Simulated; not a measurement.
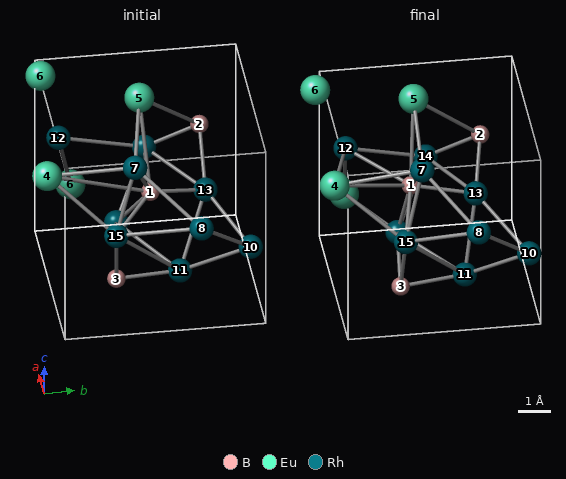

The structure of an amorphous cell of composition EuBRh3 (coarse preliminary run) before (left) and after (right) a relaxation, at one scale.

Style: ball-and-stick. Shown: the cell of the calculation (origin shifted), from a free direction.

These are results of DFT PBEsol, scalar-relativistic, plane waves, PAW, not measurements. Set-up: plane-wave cutoff 420 eV; k-point mesh 1 × 1 × 1; occupations gaussian; smearing width 0.05 eV; collinear spin; cell relaxed at fixed shape; force threshold 0.05 eV/Å; at most 45 steps.

**What changed between the two?**

A B atom moves most relative to the cell: 0.77 Å roughly along [0 −1 1]. Largest moves by element: B 0.77 Å, Eu 0.57 Å, Rh 0.48 Å. The drawn cell changes as follows: a = b = c 6.441 → 6.179 Å (−4.1 %); the volume changes by −11.7 %. Some distances before and after: B–Rh 3.719 → 2.615 Å, B–Eu 3.819 → 2.959 Å, Eu–Rh 3.982 → 3.224 Å, B–Eu 3.672 → 3.011 Å. New bonds form, among them: Eu–Rh (3.69 → 3.06 Å). Among the angles between lasting bonds that change: Rh–B–Rh 136.9° → 91.3°, Rh–B–Rh 126.8° → 87.2°, Eu–B–Rh 121.6° → 151.5°. After 13 accepted moves (14 points after the start) the energy has fallen by 174 meV per atom. The largest force component goes from 2.3 to 0.046 eV/Å. The pressure goes from −11.84 to 0.01 GPa. At 1 point the geometry stayed and the basis and grid were re-selected for the new cell (energy shift of 1.1 meV per atom at most each time). The run may lie on a higher electronic state than the lowest, so the end point isn't shown to be the ground-state structure.

Limits of the set-up: the periodic images lie only 6.4 Å apart, so the values are limited by the cell's size; 4f states are treated without a Hubbard U.

Run time: the PBEsol cell relaxation behind this (15 atoms in its input) took 53 s of wall time on 8 threads of Arm Neoverse V1, with a peak memory of 0.64 GiB. Command: `dft run input.yaml --threads 8 --pin off --max-ram 14336MiB --backend cpu --events-out ev --progress --plain --runs-dir out`. The host was shared, and the program was a development build.
